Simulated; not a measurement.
The Lowdin charge (valence less population) computed for liquid aqueous KCl at 298 K.

Computed with an electronic-structure code: Kohn-Sham DFT, PBE, PAW (set soft_2), plane waves. Settings: cutoff 420 eV, 1×1×1 k-mesh, Fermi-Dirac occupations, smearing width 0.05 eV, threads 4, outputs asked (dos, eigenvalues, forces, populations, stress), repeats 1×1×1. One k-point samples the zone, so gaps and level spacings can miss the band edges. Only the Γ point is sampled, in a cell whose shortest periodic width is 13 Å.

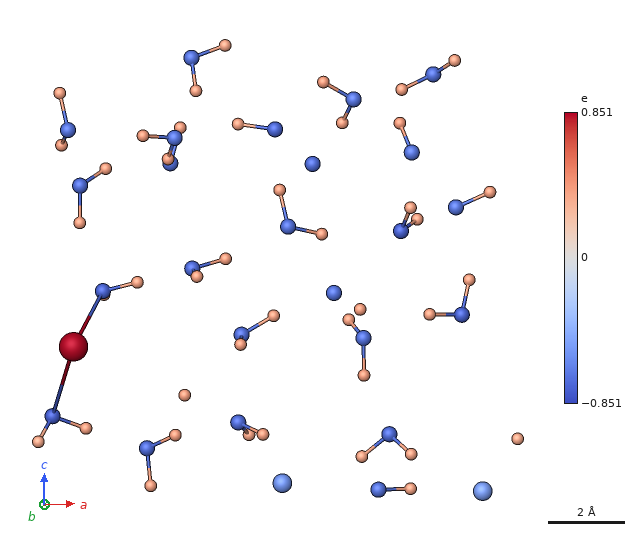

Atoms coloured by Lowdin charge (valence less population). Drawn is a slice 4 Å thick, seen along the normal of the ac plane. Bonds to atoms that aren't drawn are left out.

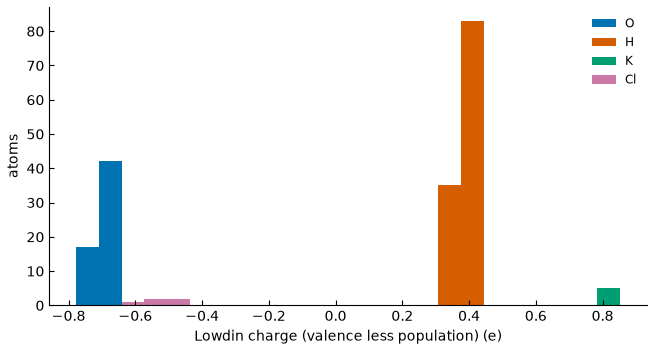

Lowdin charge (valence less population) as a stacked histogram.

What are the main numbers here, and why do they look so?

Electrons move towards the most electronegative element, O, which turns negative. Of the Lowdin charge (valence less population) by atom, the largest in size is 0.851 e, on K178; means by element: O -0.700, H 0.383, K 0.838, Cl -0.525.

Wall times in the study that this comes from, which may hold more runs than are used here (PBE, K5H118Cl5O59, 187 atoms, k-mesh 1×1×1, cutoff 420 eV), all on 4 threads of AMD EPYC 9R45 (Zen 5), shared host:

| run | runs | wall time |
| --- | --- | --- |
| SCF and DOS | 2 | 12 s each |
| relaxation of atoms | 1 | 4.3 min |

[Hosts, paths, dates, database ids (printed as entryN), source tags and the programs' standing remarks are cut or masked in the printed files.]
